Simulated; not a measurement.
# States across Os/AlN/Al

The density of states of Os/AlN/Al, layer by layer along the current (PBE). Dotted lines bound the barrier, the dashed one is the Fermi level; the scale's end colour stands for higher values too. The parts are Os hcp (0001), AlN rock salt (111) and Al fcc (111). To fit on one net, parts of the stack are strained in the plane by up to 4.5 %. Spin–orbit coupling is left out. The barrier's end planes leave it with Al₅N₄ in the cell rather than whole units of AlN. The stack stands between vacuum, so its outermost layers are free surfaces.

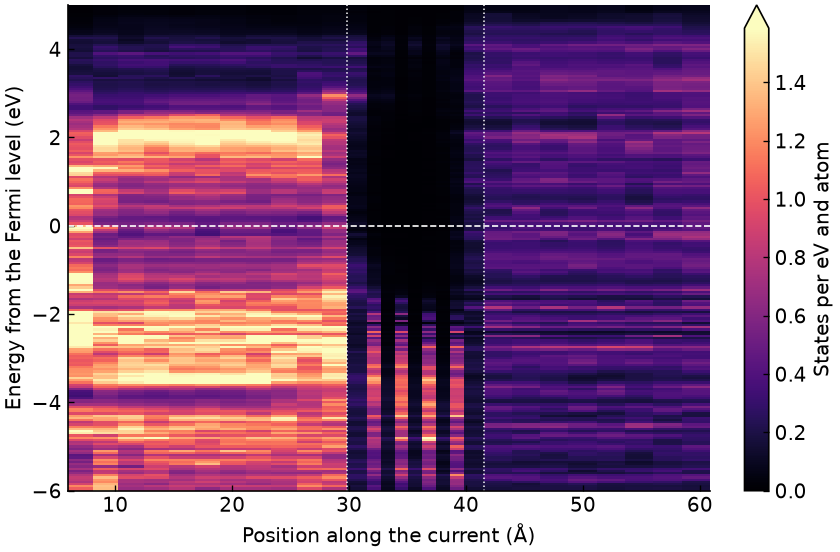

Within 0.15 eV of the Fermi level the layers inside the left electrode have 0.46 to 0.76 states per eV and atom and those inside the right one about 0.38; the barrier's first layer has 0.081 (Al), its last one 0.20 (Al), and those between them 0.0037 to 0.061 (N) and 0.0017 to 0.012 (Al). States of a metal reach a little way into an insulator beside it; here few of them are left in the middle.

Unless a measurement is named, the values are calculated.

Cost of the run (SCF, transmission and DOS, PBE, Al13Os11N4, 28 atoms, k-mesh 12×12×1, cutoff 420 eV): 1.7 min of wall time on 4 threads of Intel Xeon Platinum 8375C at 2.90GHz (Ice Lake), shared host.
